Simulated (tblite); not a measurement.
## Geometry relaxation of C$_{5}$H$_{10}$AlN$_{3}$Si

The run: geometry relaxation of C$_{5}$H$_{10}$AlN$_{3}$Si. Method and program: GFN2-xTB geometry optimisation, gas phase (tblite 0.8.0).

It belongs to a series of runs on one base structure; here: H on C replaced by CH2CN.

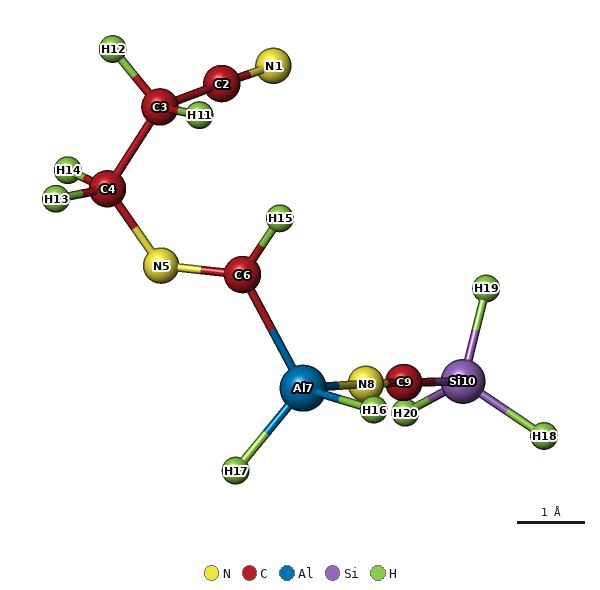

Fig. 1: The input geometry (ball-and-stick view, seen at a tilt; atoms are numbered from 1 in the order of the input). Sticks mark near contacts.

## Input
```
{"job": {"kind": "relax", "xc": "GFN2-xTB", "basis": "xTB"}, "charge": 0, "multiplicity": 1}
N     -2.100700     1.772800     1.210500
C     -2.652500     0.875500     0.699800
C     -3.319100    -0.274900     0.094000
C     -2.665000    -0.614200    -1.223500
N     -1.296400    -0.981500    -1.104800
C     -0.638900    -1.173300    -0.059000
Al     1.270400    -1.662900    -0.144900
N      2.384200    -0.172800     0.172500
C      3.080000     0.730200     0.351400
Si     4.183200     2.145900     0.620600
H     -3.294200    -1.110400     0.835000
H     -4.372700     0.064300    -0.105900
H     -3.290000    -1.423800    -1.694300
H     -2.822600     0.267200    -1.887700
H     -1.132000    -1.054100     0.906100
H      1.598100    -2.765600     0.977000
H      1.662300    -2.332900    -1.544600
H      5.412600     1.745000     1.315700
H      3.460900     3.157500     1.416700
H      4.527400     2.818500    -0.663600
```

The first line tells a small driver script what to run in tblite; the rest is the geometry in Å.

Hardware: 1 CPU thread, shared host.

Run as:
```bash
OMP_NUM_THREADS=1 python <driver script> task.json out
```

## Output
```
step      E/eV     max force
  0    -741.23073    3.159
  1    -741.27373    9.581
  2    -741.61155    1.203
  3    -741.66736    0.866
  4    -741.70828    1.228
  5    -741.73313    1.036
  6    -741.76137    0.388
  7    -741.77750    0.299
  8    -741.78644    0.305
  9    -741.79607    0.353
 10    -741.80549    0.308
 11    -741.81390    0.237
 12    -741.82031    0.213
 13    -741.82659    0.229
 14    -741.83310    0.336
 15    -741.84091    0.359
 16    -741.84945    0.261
 17    -741.85588    0.195
 18    -741.85962    0.159
 19    -741.86240    0.138
 20    -741.86460    0.137
 21    -741.86667    0.122
 22    -741.86897    0.140
 23    -741.87171    0.153
 24    -741.87509    0.166
 25    -741.87927    0.174
 26    -741.88428    0.183
 27    -741.89004    0.198
 28    -741.89667    0.202
 29    -741.90473    0.256
 30    -741.91491    0.324
 31    -741.92774    0.368
 32    -741.94310    0.382
 33    -741.96013    0.413
 34    -741.97857    0.336
 35    -741.97606    1.070
 36    -741.99948    0.653
 37    -742.01937    0.288
 38    -742.03386    0.318
 39    -742.05945    0.339
 40    -742.07779    0.431
 41    -742.10311    0.526
 42    -742.12930    0.796
 43    -742.15765    0.465
 44    -742.19389    0.611
 45    -742.23131    0.511
 46    -742.25781    0.484
 47    -742.27790    0.461
 48    -742.29642    0.354
 49    -742.31339    0.369
 50    -742.32805    0.346
 51    -742.33993    0.247
 52    -742.34922    0.198
 53    -742.35617    0.184
 54    -742.36246    0.164
 55    -742.36828    0.170
 56    -742.37399    0.142
 57    -742.37954    0.142
 58    -742.38455    0.158
 59    -742.38906    0.140
 60    -742.39319    0.135
 61    -742.39696    0.131
 62    -742.40046    0.163
 63    -742.40401    0.158
 64    -742.40769    0.140
 65    -742.41160    0.151
 66    -742.41537    0.143
 67    -742.41867    0.106
 68    -742.42145    0.110
 69    -742.42374    0.147
 70    -742.42563    0.154
 71    -742.42775    0.127
 72    -742.43034    0.113
 73    -742.43315    0.149
 74    -742.43567    0.184
 75    -742.43777    0.217
 76    -742.43964    0.140
 77    -742.44181    0.100
 78    -742.44425    0.143
 79    -742.44664    0.160
 80    -742.44837    0.133
 81    -742.45001    0.095
 82    -742.45199    0.123
 83    -742.45437    0.163
 84    -742.45638    0.136
 85    -742.45773    0.122
 86    -742.45872    0.094
 87    -742.45989    0.110
 88    -742.46156    0.156
 89    -742.46341    0.141
 90    -742.46520    0.115
 91    -742.46701    0.097
 92    -742.46873    0.102
 93    -742.47003    0.078
 94    -742.47079    0.059
 95    -742.47129    0.089
 96    -742.47175    0.130
 97    -742.47247    0.107
 98    -742.47294    0.103
 99    -742.47327    0.029
100    -742.47344    0.028
101    -742.47359    0.049
102    -742.47379    0.035
103    -742.47399    0.029
104    -742.47413    0.023
105    -742.47424    0.023
106    -742.47433    0.050
107    -742.47444    0.025
108    -742.47457    0.024
109    -742.47472    0.048
110    -742.47485    0.055
111    -742.47504    0.047
112    -742.47528    0.035
113    -742.47545    0.033
114    -742.47564    0.031
115    -742.47580    0.035
116    -742.47594    0.029
117    -742.47604    0.023
118    -742.47614    0.029
119    -742.47626    0.031
120    -742.47641    0.034
121    -742.47660    0.030
122    -742.47686    0.051
123    -742.47718    0.072
124    -742.47755    0.073
125    -742.47793    0.056
126    -742.47832    0.050
127    -742.47883    0.069
128    -742.47957    0.081
129    -742.48056    0.076
130    -742.48147    0.068
131    -742.48205    0.070
132    -742.48244    0.058
133    -742.48280    0.066
134    -742.48308    0.067
135    -742.48347    0.042
136    -742.48378    0.058
137    -742.48393    0.034
138    -742.48412    0.030
139    -742.48442    0.031
140    -742.48468    0.035
141    -742.48492    0.035
142    -742.48520    0.035
143    -742.48560    0.049
144    -742.48623    0.064
145    -742.48702    0.090
146    -742.48773    0.102
147    -742.48814    0.063
148    -742.48849    0.141
149    -742.48879    0.043
150    -742.48908    0.060
151    -742.48956    0.084
152    -742.48999    0.068
153    -742.49038    0.056
154    -742.49073    0.047
155    -742.49100    0.035
156    -742.49117    0.023
157    -742.49126    0.033
158    -742.49130    0.016
159    -742.49135    0.015
160    -742.49140    0.014
161    -742.49144    0.018
162    -742.49150    0.020
163    -742.49156    0.017
164    -742.49161    0.016
165    -742.49165    0.017
166    -742.49169    0.011
167    -742.49172    0.011
168    -742.49174    0.009
```

## Trajectory as extended XYZ (Å, eV, eV/Å), 5 of the 169 frames kept, from step=0 to step=168
```
20
Properties=species:S:1:pos:R:3:forces:R:3 step=0 energy=-741.23073
N    -2.1007    1.7728    1.2105   -1.5070  -2.3640  -1.4560
C    -2.6525    0.8755    0.6998    1.2490   1.7560   1.3680
C    -3.3191   -0.2749    0.0940   -1.0270   1.1340   1.3250
C    -2.6650   -0.6142   -1.2235   -0.8930  -0.4120  -0.5050
N    -1.2964   -0.9815   -1.1048    0.0530  -0.0030  -1.5230
C    -0.6389   -1.1733   -0.0590   -0.0960   0.7250   0.3100
Al    1.2704   -1.6629   -0.1449    0.2900  -2.1590  -0.6580
N     2.3842   -0.1728    0.1725   -0.1360  -0.0760   0.0760
C     3.0800    0.7302    0.3514   -0.4200  -0.6430  -0.2030
Si    4.1832    2.1459    0.6206    1.0940   1.9830   0.0870
H    -3.2942   -1.1104    0.8350   -0.1970   0.4760  -0.5740
H    -4.3727    0.0643   -0.1059    0.6670  -0.5080   0.3050
H    -3.2900   -1.4238   -1.6943    0.8230   0.2820   0.2140
H    -2.8226    0.2672   -1.8877    0.6900  -0.4430   0.1320
H    -1.1320   -1.0541    0.9061   -0.2820  -0.0180   0.6880
H     1.5981   -2.7656    0.9770    0.0210   0.6410   0.0790
H     1.6623   -2.3329   -1.5446    0.0600   0.6090   0.1780
H     5.4126    1.7450    1.3157   -0.1810  -0.1760  -0.0710
H     3.4609    3.1575    1.4167   -0.0190  -0.3240  -0.0400
H     4.5274    2.8185   -0.6636   -0.1900  -0.4800   0.2700
20
Properties=species:S:1:pos:R:3:forces:R:3 step=42 energy=-742.12930
N    -2.6224    1.9049    1.2998    0.2550   0.7030   0.2740
C    -2.8408    0.9533    0.7103   -0.2430  -0.3120  -0.0680
C    -3.2889   -0.2297    0.0360   -0.0100   0.0310   0.0420
C    -2.3331   -0.7726   -1.0329    0.0680  -0.0450  -0.1840
N    -1.0439   -1.2588   -0.5816   -0.0170  -0.2840  -0.3520
C    -0.4583   -0.8114    0.4540    0.2370   0.0540   0.1340
Al    1.0741   -1.8550   -0.3815    0.0590   0.1140   0.1470
N     2.3348   -0.4117    0.1933   -0.0190   0.1060  -0.1060
C     2.9229    0.5688    0.3306    0.0250  -0.1700  -0.0340
Si    4.0005    2.0831    0.5961    0.1030   0.0820   0.0600
H    -3.4654   -0.9866    0.8055   -0.0690  -0.1130  -0.0460
H    -4.2325    0.0332   -0.4531   -0.0220  -0.1250   0.0370
H    -2.8884   -1.5316   -1.5833    0.2150  -0.4630   0.0160
H    -2.1130    0.0002   -1.7672    0.0400   0.3340  -0.1300
H    -0.9782   -0.0576    1.0470    0.0050   0.1110   0.3360
H     1.8515   -2.9685    0.4141   -0.3370   0.0200  -0.0840
H     1.2699   -1.8689   -1.9244   -0.0780   0.0600  -0.0080
H     5.2144    1.6516    1.2775    0.0280  -0.1500   0.0670
H     3.2303    2.9752    1.4545   -0.0730   0.0440  -0.0790
H     4.3615    2.5928   -0.7238   -0.1660   0.0030  -0.0220
20
Properties=species:S:1:pos:R:3:forces:R:3 step=84 energy=-742.45638
N    -2.7777    2.0954    0.9336    0.0300   0.1060   0.0710
C    -2.9570    1.0217    0.5830   -0.0130  -0.0610  -0.1210
C    -3.2210   -0.3062    0.0938   -0.0200  -0.0060   0.0150
C    -2.1971   -0.7754   -0.9582   -0.0370  -0.0190   0.0270
N    -0.8640   -1.0373   -0.4727   -0.0450  -0.0070  -0.0830
C    -0.3262   -0.5767    0.5936    0.0340  -0.0090   0.0180
Al    1.0086   -1.7075   -0.4633    0.0220   0.0500  -0.0280
N     2.4759   -0.6268    0.2962   -0.0460   0.0350  -0.0370
C     3.0270    0.3848    0.3507   -0.0090  -0.0660   0.0330
Si    3.9384    2.0044    0.5816    0.0380   0.0100   0.0170
H    -3.2340   -0.9997    0.9393    0.0160  -0.0370   0.0190
H    -4.2130   -0.2974   -0.3682    0.0110  -0.0150   0.0160
H    -2.5648   -1.7013   -1.4145    0.0290   0.0130   0.0210
H    -2.1220   -0.0262   -1.7558    0.0410  -0.0180   0.0160
H    -0.9103    0.0740    1.2575   -0.0370   0.0330   0.0050
H     1.0870   -3.1875   -0.0115    0.0030   0.0300  -0.0210
H     1.4229   -1.3498   -1.9393   -0.0130  -0.0210   0.0190
H     5.1457    1.5892    1.2937    0.0190   0.0460   0.0130
H     3.0615    2.8659    1.3656   -0.0210  -0.0050   0.0440
H     4.2150    2.5672   -0.7343   -0.0040  -0.0590  -0.0440
20
Properties=species:S:1:pos:R:3:forces:R:3 step=126 energy=-742.47832
N    -2.8354    2.1389    0.8052   -0.0120  -0.0030  -0.0320
C    -2.9962    1.0445    0.5112    0.0120  -0.0070   0.0090
C    -3.2243   -0.3295    0.1433    0.0220  -0.0010  -0.0080
C    -2.2475   -0.8367   -0.9361    0.0050  -0.0070   0.0010
N    -0.8771   -1.0038   -0.5216   -0.0090   0.0260  -0.0040
C    -0.3123   -0.4615    0.4911   -0.0220  -0.0120   0.0160
Al    1.0178   -1.6082   -0.5561   -0.0030   0.0230   0.0440
N     2.4778   -0.6557    0.3662    0.0000   0.0000  -0.0240
C     3.0832    0.3182    0.4880   -0.0030   0.0000  -0.0030
Si    3.9845    1.9522    0.6533    0.0190   0.0110  -0.0110
H    -3.1362   -0.9491    1.0426   -0.0310  -0.0100  -0.0330
H    -4.2416   -0.4107   -0.2510    0.0100  -0.0040   0.0480
H    -2.5931   -1.8133   -1.2909   -0.0120   0.0180  -0.0170
H    -2.2514   -0.1502   -1.7918    0.0030  -0.0340   0.0110
H    -0.9031    0.1923    1.1486    0.0270   0.0090  -0.0040
H     1.0663   -3.1106   -0.1778   -0.0030   0.0090  -0.0120
H     1.4531   -1.1891   -2.0028   -0.0030   0.0020  -0.0020
H     5.2216    1.6426    1.3677   -0.0100  -0.0020  -0.0030
H     3.1036    2.8434    1.4009   -0.0090  -0.0090   0.0240
H     4.2052    2.3969   -0.7189    0.0180  -0.0090  -0.0010
20
Properties=species:S:1:pos:R:3:forces:R:3 step=168 energy=-742.49174
N    -3.0416    2.1697    0.4249   -0.0010  -0.0030  -0.0030
C    -3.1356    1.0322    0.3429    0.0000  -0.0010   0.0020
C    -3.2805   -0.3960    0.2271    0.0010  -0.0020   0.0010
C    -2.3508   -1.0025   -0.8409    0.0040  -0.0010  -0.0030
N    -0.9430   -0.9862   -0.5383    0.0020   0.0010  -0.0050
C    -0.3491   -0.2894    0.3561   -0.0060   0.0050  -0.0050
Al    0.9857   -1.4300   -0.6885    0.0020  -0.0030   0.0000
N     2.4822   -0.5104    0.1959   -0.0090  -0.0030   0.0000
C     3.1498    0.4039    0.4124   -0.0060   0.0000  -0.0020
Si    4.2024    1.9086    0.7854    0.0060   0.0040   0.0020
H    -3.0765   -0.8552    1.1999   -0.0020   0.0010   0.0020
H    -4.3162   -0.6092   -0.0511   -0.0030  -0.0010   0.0070
H    -2.6321   -2.0491   -0.9988    0.0050  -0.0010  -0.0010
H    -2.4867   -0.4803   -1.7951    0.0040   0.0060   0.0020
H    -0.9367    0.3853    0.9947    0.0020   0.0030   0.0030
H     1.0994   -2.9288   -0.3014    0.0000  -0.0040   0.0010
H     1.3431   -1.0059   -2.1520    0.0020   0.0010   0.0000
H     5.3299    1.3993    1.5635   -0.0040  -0.0020  -0.0020
H     3.3545    2.8179    1.5504    0.0030   0.0040  -0.0010
H     4.5970    2.4369   -0.5161   -0.0010  -0.0030   0.0020
```

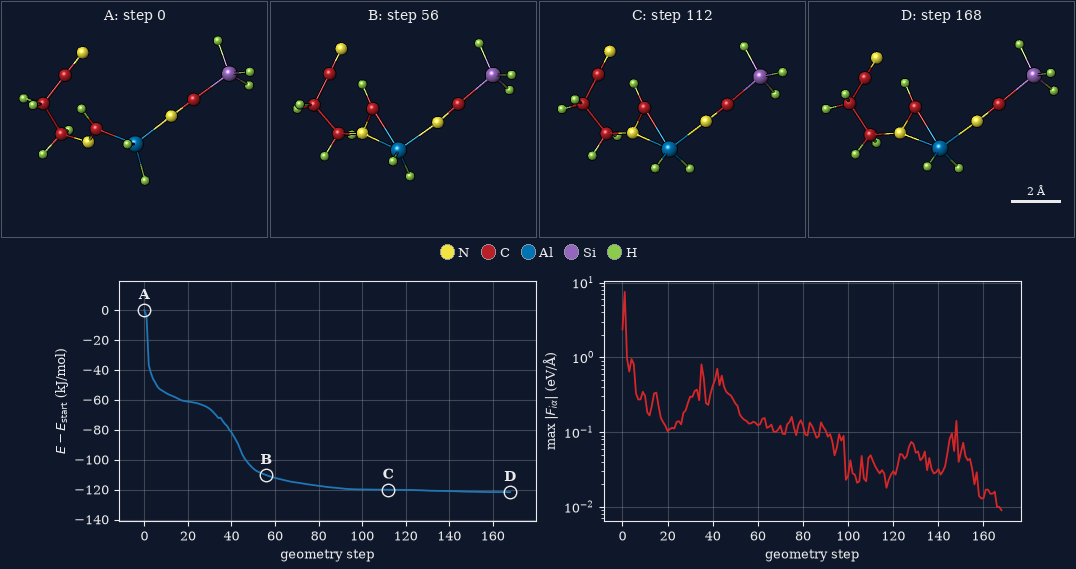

Fig. 2: Frames of the relaxation (ball-and-stick view, seen at a tilt) above the curves, on which the letters mark them (steps are counted from 0).

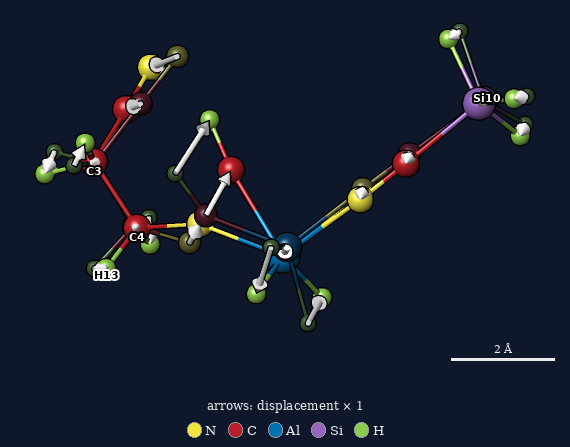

Fig. 3: Start (faint) and end (solid) with the displacements as white arrows, at true length (ball-and-stick view, seen at a tilt). The two geometries are laid on each other by the best rigid fit. After 168 geometry steps the energy has fallen by 121.7 kJ/mol. Largest force component: 2.4 eV/Å at the start, 0.009 eV/Å at the end. The atom that moves furthest after the best rigid fit is H15 (1.48 Å). Largest moves by element: H 1.48 Å, N 1.34 Å, C 1.03 Å, Al 0.61 Å, Si 0.29 Å. Distances before and after: N5–Al7 2.824 → 1.985 Å, Al7–N8 1.887 → 1.967 Å, C6–Al7 1.973 → 2.043 Å, C9–Si10 1.815 → 1.874 Å. New bonds form: N5–Al7 (2.82 → 1.98 Å). Among the angles that change: N5–C6–Al7 120.7° → 69.0°, Al7–C6–H15 120.2° → 171.5°, Al7–N8–C9 178.9° → 153.7°. (Atoms are counted from 1 in the order of the input.)

## Key numbers

- outcome: converged
- total energy: −742.4917 eV
- wall time: 2 s
- peak memory: 0.18 GiB

Hardware: one thread of Arm Neoverse V1. The machine was shared with other jobs.
